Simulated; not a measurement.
**ZnS (F-43m): converging a phonon calculation**

Wanted: convergence of the phonons of ZnS (F-43m) against cost.

Program: an electronic-structure code. Level of theory: DFT PBE, scalar-relativistic, plane waves, PAW. Results are calculated unless marked as measured.

The database entry behind the starting cell differs from later determinations by our own check (about 0.1 % short), so it need not match the best structure at ambient conditions.

### 1. The structure

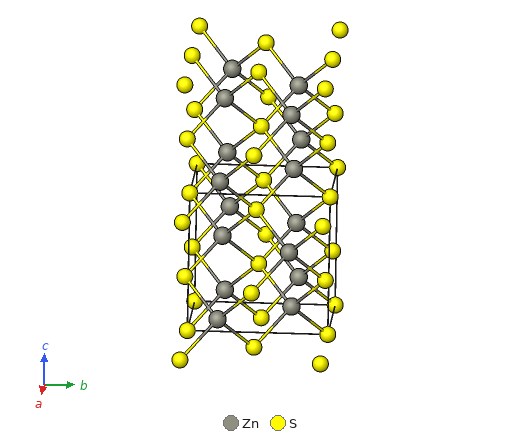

The cell as given, slightly off an axis (zinc grey, sulfur yellow). 2×1×2 cells are drawn. This picture shows the conventional cell, with its axes. Bonds to atoms that aren't drawn are left out. Some periodic images of atoms are drawn too.

### 2. Relaxing to small forces for the phonons

Phonons need a cell at rest on their own settings, so the relaxation is repeated with tight tolerances on forces and stress, using the mesh and the filling of the phonon run that follows.

The input, input.yaml:

```yaml
crystal:
  lattice:
    - [0.0, 2.7214810285, 2.7214810285]
    - [2.7214810285, 0.0, 2.7214810285]
    - [2.7214810285, 2.7214810285, 0.0]
  atoms:
    - { symbol: Zn, position: [0.25, 0.25, 0.25] }
    - { symbol: S, position: [0.0, 0.0, 0.0] }
kpoints:
  mp_grid: { grid: [12, 12, 12] }
hamiltonian:
  xc: pbe
scf:
  occupations: { method: fixed }
output:
  forces: true
  stress: true
  eigenvalues: true
relax:
  adjacent_minimum: "off"
  f_tol: 0.001
  max_steps: 60
  cell: { stress_tol: 0.01 }
```

On the command line:

```sh
$ dft run input.yaml --threads 4 --pin off --max-ram 7168MiB --backend cpu --events-out ev --progress --plain --runs-dir out
```

Numbers of over 12 decimals in the logs are rounded to 6 here.

The program printed:

```text
Engine: dft, aarch64-unknown-linux-gnu
Pseudopotentials: kind: paw
Pseudopotential: Zn, paw, valence charge 12, recommended cutoff 420 eV (normal), Zn.paw
Pseudopotential: S, paw, valence charge 6, recommended cutoff 420 eV (normal), S.paw
Functional definition: PBE
  parameter kappa = 0.804
  parameter beta = 0.066725
  exchange = pbe_x(kappa = kappa, mu = beta*pi^2/3)
[...]
--- Relaxed structure (3 steps of the walk, 3 accepted, 1 SCFs on fresh bases) ---
  F+E_penalty+E_count = -4222.73446028 eV   max|allowed force component| = 3.701e-17 eV/Å   (the final SCF, on the basis selected at the relaxed cell)
  cell:  # Å, volume = 40.3272 Å³
    - [0, 2.721799, 2.721799]
    - [2.721799, 0, 2.721799]
    - [2.721799, 2.721799, 0]
  atoms:
    - { symbol: Zn, position: [0.25, 0.25, 0.25] }
    - { symbol: S, position: [0, 0, 0] }
[key lines of the parts left out:]
SCF converged after 5 iterations
Free energy (F): -4222.734460 eV
Fermi energy:    5.505238 eV
P = ⅓ Tr σ = -0.0001 GPa (-0.001 kbar)
```

The job ended after 4.9 s (4 threads of Arm Neoverse V2, shared host; peak memory 0.36 GiB; 17 s of CPU time).

Little changed from the start: no atom moved by 0.005 Å and no cell edge by 0.1 %.

This step gave:

```yaml
pressure: -1.47e-4 GPa
gap_on_the_k_mesh: 2.015 eV
volume_per_atom: 20.16 Å³
direct_gap_on_mesh: 2.015 eV
```

The forces vanish by symmetry and the pressure is 0.000 GPa, within the tolerances set. The cell now holds 20.16 Å³/atom.

### 3. Response at finite wavevector

Stability and thermal properties need the whole zone. Linear response on a 4×4×4 q mesh gives force constants as far as a supercell of that size would, and the tensors from the zone-centre run are typed in so that the long-range dipole term is interpolated apart.

The input, input.yaml:

```yaml
crystal:
  lattice:
    - [0.0, 2.7217991408, 2.7217991408]
    - [2.7217991408, 0.0, 2.7217991408]
    - [2.7217991408, 2.7217991408, 0.0]
  atoms:
    - { symbol: Zn, position: [0.25, 0.25, 0.25] }
    - { symbol: S, position: [0.0, 0.0, 0.0] }
kpoints:
  mp_grid: { grid: [12, 12, 12] }
hamiltonian:
  xc: pbe
scf:
  occupations: { method: fixed }
output:
  eigenvalues: true
phonons:
  method: dfpt
  qmesh: [4, 4, 4]
  temperatures: { t_max: 1000, t_step: 50 }
  qpath:
    path:
      - [[0.0, 0.0, 0.0], [-0.5, -0.5, 0.0], [-0.375, -0.375, 0.25]]
      - [[-0.375, 0.0, 0.375], [0.0, 0.0, 0.0], [0.0, 0.0, 0.5], [-0.5, -0.25, 0.25], [-0.5, -0.5, 0.0]]
    npoints: 10
  non_analytic_term:
    high_frequency_dielectric_tensor: [[5.9479, 0.0, 0.0], [0.0, 5.9479, 0.0], [0.0, 0.0, 5.9479]]
    born_effective_charges:
      - { species: Zn, tensor: [[2.0236, 0.0, 0.0], [0.0, 2.0236, 0.0], [0.0, 0.0, 2.0236]] }
      - { species: S, tensor: [[-2.0236, 0.0, 0.0], [0.0, -2.0236, 0.0], [0.0, 0.0, -2.0236]] }
    source: "zone-centre run at this cell"
```

The program printed:

```text
Warning: phonons: the dynamical matrix that this run interpolates holds no multipole term above the dipole-dipole one, and a site of this crystal is no centre of inversion, so its interpolated transverse optical and acoustic branches and sound speeds can stay off near Gamma, and the density of states and the thermodynamics with them. What a run solves at a wave vector of phonons.qpoints, Gamma apart, where the deck admits one, is free of this, and under fd what a larger phonons.supercell samples
[...]
Crystal: 2 atoms, lattice volume = 40.327 Å³
Basis set: ecut = 420 eV, 749 PW (Γ), exchange–correlation on 54×54×54 points (8 copies of the dense FFT grid, shifted against one another)
Bands: 13, of which v1, the nominal top of the filled ones, is band 9 counted from 1 (8 counted from 0)
Symmetry: 24 space group operations
k-points: 72 of 1728 (time reversal used)
[...]
SCF iter   1: F=—  HF=-4222.734245 eV  |F-HF|=—  |Δ(HF+E_count)|=         —  Δρ=6.10e-4  dr2=2.08e-4  ethr=1.77e-3  ⟨swp⟩=4.8  Hψ=4886  notcnv=0  defer=134
[...]
SCF iter   8: F=-4222.734460 eV  HF=-4222.734460 eV  |F-HF|=2.73e-12  |Δ(HF+E_count)|=  1.82e-12  Δρ=1.13e-7  dr2=3.98e-12  ethr=1.00e-12  ⟨swp⟩=7.2  Hψ=5203  notcnv=0
SCF 1 converged in 8 iterations: F = -4222.734460 eV  dr2 = 3.98e-12
[...]
NSCF: frozen V_eff on 72 k-points
[...]
DFPT response loops at q = (0, 0, 0) (fractional): preconditioner auto → none (the input reference at scf.mixing.eps_inf says where Resta's filter doesn't serve); β = 0.50; Broyden in place of MSR1
[...]
SCF converged after 8 iterations
Free energy (F): -4222.734460 eV
[...]
Internal energy: -4222.734460 eV  (E = F + TS)
E sigma→0 (E₀):  -4222.734460 eV
Fermi energy:    5.505237 eV
[...]
--- Band table (eV; the first three rows and the last of 72) ---
  k-point 0: bands = [... 5 lower, -0.2716, 5.5052, 5.5052, 5.5052, 7.5202, 11.8900, 11.8900, 11.8900]
  k-point 1: bands = [... 5 lower, -0.2726, 4.9223, 5.4392, 5.4392, 7.9890, 11.8110, 12.0075, 12.0075]
  k-point 2: bands = [... 5 lower, -0.2734, 3.8474, 5.2687, 5.2687, 8.6376, 11.8472, 12.2786, 12.2786]
  k-point 71: bands = [... 5 lower, 0.1066, 1.0211, 2.8619, 2.8763, 11.2008, 11.4307, 13.3102, 13.7089]
--- Phonons (Γ-DFPT): 2 representative perturbations + reference (Σ response iterations 6) ---
  ASR residual: 5.274e-5 → 0.000e0 eV/Å²; symmetrization residual: 7.064e-7 eV/Å²
  ASR residual per site (eV/Å²): 1.82e-5 5.27e-5
  Γ frequencies (cm⁻¹): 0.00 0.00 0.00 260.02 260.02 260.02
--- Phonons (arbitrary-q DFPT): 8 irreducible q on the 4×4×4 mesh ---
  q = [0.0000, 0.0000, 0.0000] (star 1, of the zone-centre solve; hermiticity 2.64e-7, symmetrization 2.22e-13): 0.00 0.00 0.00 260.02 260.02 260.02
  q = [0.0000, 0.0000, 0.2500] (star 8, 2 solved perturbations on 936 of 1728 k-point pairs; hermiticity 1.01e-7, symmetrization 5.87e-13): 56.18 56.18 135.51 267.16 267.16 322.95
[...]
q = [0.0000, 0.2500, 0.2500] (star 6, 4 solved perturbations in 1608 linear systems a pass and spin channel, the states on 510 of 1728 k-point pairs; hermiticity 1.31e-7, symmetrization 4.36e-13): 76.31 76.31 138.41 277.25 277.25 321.15
[...]
sum rule: each row above includes the acoustic sum rule's correction from the zone centre's row sums; it moved no ω² by more than (0.67 cm⁻¹)²
  mesh force constants: q→R imaginary residual 1.51e-18; ASR residual 5.274e-5 → 0.000e0 eV/Å²; symmetrization residual 5.329e-15 eV/Å²
  interpolated dispersion: 63 rows × 6 modes
  density of states and harmonic sums: on the 20×20×20 q-mesh, interpolated from the force constants of a 4×4×4 supercell (with the dipole–dipole term of supplied tensors)
  largest difference from the sums on the solved wave vectors: F 1.08e-2 eV, S 1.48e-5 and C_V 4.00e-6 eV/K
  zero-point energy: 0.075882 eV/cell   skipped modes (ω ≤ 0): 3   left out of the sums: 6.25e-5 of the cell's modes: C_V's classical limit lies that fraction below 3 k_B per atom; for a crystal, a wire or a layer, F and S can be off by more, and a phonons.interpolated_qmesh denser along its periods is the remedy for the sampling
```

Run time: 3.1 min. Hardware: 4 threads; peak memory 2.1 GiB; 12 min of CPU time.

This step gave:

- sum-rule residual before enforcement: 5.27e-5 eV/Å²
- lowest frequency on the path: 0 cm⁻¹
- point group: -43m
- highest frequency on the path or at a solved wavevector: 326.6 cm⁻¹
- mean frequency: 204 cm⁻¹
- Debye temperature (second moment): 419 K
- logarithmic mean frequency: 176.1 cm⁻¹
- highest optical mode at the zone centre (no LO-TO term): 260.0 cm⁻¹
- lowest optical zone-centre mode: 260.0 cm⁻¹
- lowest mode on the q mesh (acoustic modes at Γ apart): 56.18 cm⁻¹
- zero-point energy per atom: 37.94 meV
- heat capacity at 300 K: 22.71 J/(mol atoms K)
- vibrational entropy at 300 K: 30.32 J/(mol atoms K)
- edges of the widest gap between branches, on path and mesh: 204.1, 260 cm⁻¹

Frequencies (cm⁻¹) solved at each irreducible wavevector; negative means imaginary. Frequencies by wavevector, by row:

```tsv
q in reciprocal lattice units	star	mode 1	mode 2	mode 3	mode 4	mode 5	mode 6
0 0 0	1	0	0	0	260	260	260
0 0 0.25	8	56.2	56.2	135.5	267.2	267.2	322.9
0 0 -0.5	4	70.9	70.9	189.1	273.7	273.7	319.8
0 0.25 0.25	6	76.3	76.3	138.4	277.2	277.2	321.1
0 0.25 -0.5	24	85.1	105.4	179.5	283.8	290.4	318.1
0 0.25 -0.25	12	77.2	105.8	164.8	274.2	290.1	320.2
0 -0.5 -0.5	3	89.8	89.8	204.1	293.2	293.2	309.2
0.25 -0.5 -0.25	6	99.3	115.6	184	287.4	296.8	318.7
```

Interpolated from a 4×4×4 q mesh, with the LO-TO term (at Γ the limit along the path; where Γ stands inside the path, tables give the limit on arrival). The phonon branches at the labelled points (cm⁻¹):

```tsv
point	branch 1	branch 2	branch 3	branch 4	branch 5	branch 6
Γ	0	0	0	260	260	327
X	90	90	204	293	293	309
U	88	109	190	287	293	319
jump to K	88	109	190	287	293	319
Γ	0	0	0	260	260	327
L	71	71	189	274	274	320
W	99	116	184	287	297	319
X	90	90	204	293	293	309
```

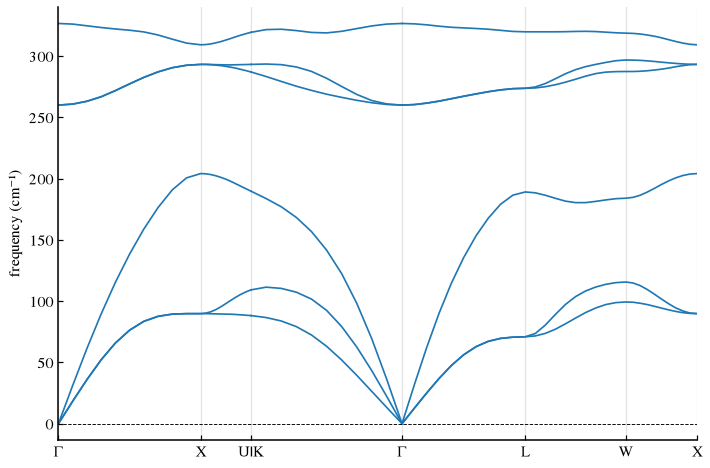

Phonon branches along the path.

Symmetry leaves 8 wavevectors to solve. The lowest mode among them, the acoustic zeros apart, lies at q = (0, 0, 0.25) and is real, 56.2 cm⁻¹.

### 4. Another q mesh, q mesh 2×2×2

The q mesh is changed to 2×2×2, to see how far the force constants must reach.

Changes to input.yaml since step 3:

```diff
@@ -18,3 +18,3 @@
   method: dfpt
-  qmesh: [4, 4, 4]
+  qmesh: [2, 2, 2]
   temperatures: { t_max: 1000, t_step: 50 }
```

The program printed:

```text
[...]
Crystal: 2 atoms, lattice volume = 40.327 Å³
Basis set: ecut = 420 eV, 749 PW (Γ), exchange–correlation on 54×54×54 points (8 copies of the dense FFT grid, shifted against one another)
Bands: 13, of which v1, the nominal top of the filled ones, is band 9 counted from 1 (8 counted from 0)
Symmetry: 24 space group operations
k-points: 72 of 1728 (time reversal used)
[...]
SCF iter   1: F=—  HF=-4222.734245 eV  |F-HF|=—  |Δ(HF+E_count)|=         —  Δρ=6.10e-4  dr2=2.08e-4  ethr=1.77e-3  ⟨swp⟩=4.8  Hψ=4886  notcnv=0  defer=134
[...]
SCF iter   8: F=-4222.734460 eV  HF=-4222.734460 eV  |F-HF|=2.73e-12  |Δ(HF+E_count)|=  1.82e-12  Δρ=1.13e-7  dr2=3.98e-12  ethr=1.00e-12  ⟨swp⟩=7.2  Hψ=5203  notcnv=0
SCF 1 converged in 8 iterations: F = -4222.734460 eV  dr2 = 3.98e-12
[...]
SCF converged after 8 iterations
Free energy (F): -4222.734460 eV
[...]
Internal energy: -4222.734460 eV  (E = F + TS)
E sigma→0 (E₀):  -4222.734460 eV
Fermi energy:    5.505237 eV
[...]
--- Band table (eV; the first three rows and the last of 72) ---
  k-point 0: bands = [... 5 lower, -0.2716, 5.5052, 5.5052, 5.5052, 7.5202, 11.8900, 11.8900, 11.8900]
  k-point 1: bands = [... 5 lower, -0.2726, 4.9223, 5.4392, 5.4392, 7.9890, 11.8110, 12.0075, 12.0075]
  k-point 2: bands = [... 5 lower, -0.2734, 3.8474, 5.2687, 5.2687, 8.6376, 11.8472, 12.2786, 12.2786]
  k-point 71: bands = [... 5 lower, 0.1066, 1.0211, 2.8619, 2.8763, 11.2008, 11.4307, 13.3102, 13.7089]
[...]
ASR residual: 5.274e-5 → 0.000e0 eV/Å²; symmetrization residual: 7.064e-7 eV/Å²
  ASR residual per site (eV/Å²): 1.82e-5 5.27e-5
  Γ frequencies (cm⁻¹): 0.00 0.00 0.00 260.02 260.02 260.02
--- Phonons (arbitrary-q DFPT): 3 irreducible q on the 2×2×2 mesh ---
[...]
interpolated dispersion: 63 rows × 6 modes
[...]
```

Run time: 29 s. Hardware: 4 threads; peak memory 0.85 GiB.

Numbers from this step:

```yaml
mean_frequency: 202.9 cm⁻¹
debye_temperature_second_moment: 416 K
logarithmic_mean_frequency: 175.2 cm⁻¹
lowest_mode_on_the_q_mesh_acoustic_modes_at_gamma_apart: 70.86 cm⁻¹
zero_point_energy_per_atom: 37.74 meV
heat_capacity_at_300_k: 22.74 J/(mol atoms K)
vibrational_entropy_at_300_k: 30.43 J/(mol atoms K)
```

Frequencies (cm⁻¹) solved at each irreducible wavevector; negative means imaginary. Frequencies by wavevector, by row:

```tsv
q in reciprocal lattice units	star	mode 1	mode 2	mode 3	mode 4	mode 5	mode 6
0 0 0	1	0	0	0	260	260	260
0 0 -0.5	4	70.9	70.9	189.1	273.7	273.7	319.8
0 -0.5 -0.5	3	89.8	89.8	204.1	293.2	293.2	309.2
```

Interpolated from a 2×2×2 q mesh, rough between the solved points, with the LO-TO term (at Γ the limit along the path; where Γ stands inside the path, tables give the limit on arrival). Phonon branches along the path, in cm⁻¹:

```tsv
point	branch 1	branch 2	branch 3	branch 4	branch 5	branch 6
Γ	0	0	0	260	260	327
X	90	90	204	293	293	309
U	86	128	183	288	294	308
jump to K	86	128	183	288	294	308
Γ	0	0	0	260	260	327
L	71	71	189	274	274	320
W	102	132	175	289	296	306
X	90	90	204	293	293	309
```

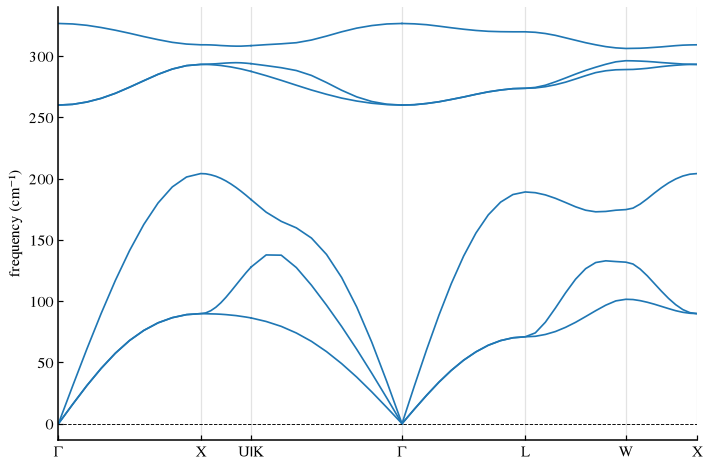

Phonon branches along the path.

The mean frequency is 202.9 cm⁻¹, -1.1 cm⁻¹ against the base run.

The highest branch reaches 327 cm⁻¹ on this path, at Γ. No branch goes imaginary on this path.

### 5. Another q mesh, q mesh 3×3×3

The q mesh is changed to 3×3×3, to see how far the force constants must reach.

Changes to input.yaml since step 4:

```diff
@@ -18,3 +18,3 @@
   method: dfpt
-  qmesh: [2, 2, 2]
+  qmesh: [3, 3, 3]
   temperatures: { t_max: 1000, t_step: 50 }
```

The program printed:

```text
[...]
Crystal: 2 atoms, lattice volume = 40.327 Å³
Basis set: ecut = 420 eV, 749 PW (Γ), exchange–correlation on 54×54×54 points (8 copies of the dense FFT grid, shifted against one another)
Bands: 13, of which v1, the nominal top of the filled ones, is band 9 counted from 1 (8 counted from 0)
Symmetry: 24 space group operations
k-points: 72 of 1728 (time reversal used)
[...]
k-point 71: bands = [... 5 lower, 0.1066, 1.0211, 2.8619, 2.8763, 11.2008, 11.4307, 13.3102, 13.7089]
[...]
ASR residual: 5.274e-5 → 0.000e0 eV/Å²; symmetrization residual: 7.064e-7 eV/Å²
  ASR residual per site (eV/Å²): 1.82e-5 5.27e-5
  Γ frequencies (cm⁻¹): 0.00 0.00 0.00 260.02 260.02 260.02
--- Phonons (arbitrary-q DFPT): 4 irreducible q on the 3×3×3 mesh ---
[...]
interpolated dispersion: 63 rows × 6 modes
[...]
[key lines of the parts left out:]
SCF converged after 8 iterations
Free energy (F): -4222.734460 eV
Fermi energy:    5.505237 eV
```

It took 85 s on 4 threads; peak memory 1.3 GiB.

This step gave:

* mean frequency: 203.5 cm⁻¹
* Debye temperature (second moment): 419 K
* logarithmic mean frequency: 174.8 cm⁻¹
* lowest mode on the q mesh (acoustic modes at Γ apart): 64.84 cm⁻¹
* zero-point energy per atom: 37.85 meV
* heat capacity at 300 K: 22.72 J/(mol atoms K)
* vibrational entropy at 300 K: 30.50 J/(mol atoms K)
* edges of the widest gap between branches, on path and mesh: 203.6, 260 cm⁻¹

The mean frequency is 203.5 cm⁻¹, -0.5 cm⁻¹ against the base run.

[end of part 1 of 3]

[Logs are printed without paths, hosts, clocks, repeated set-up lines and the standing remarks that a program may print on its own settings, such as how far it seeks lower states.]

[Hosts, paths, dates, database ids (printed as entryN), source tags and the programs' standing remarks are cut or masked in the printed files.]
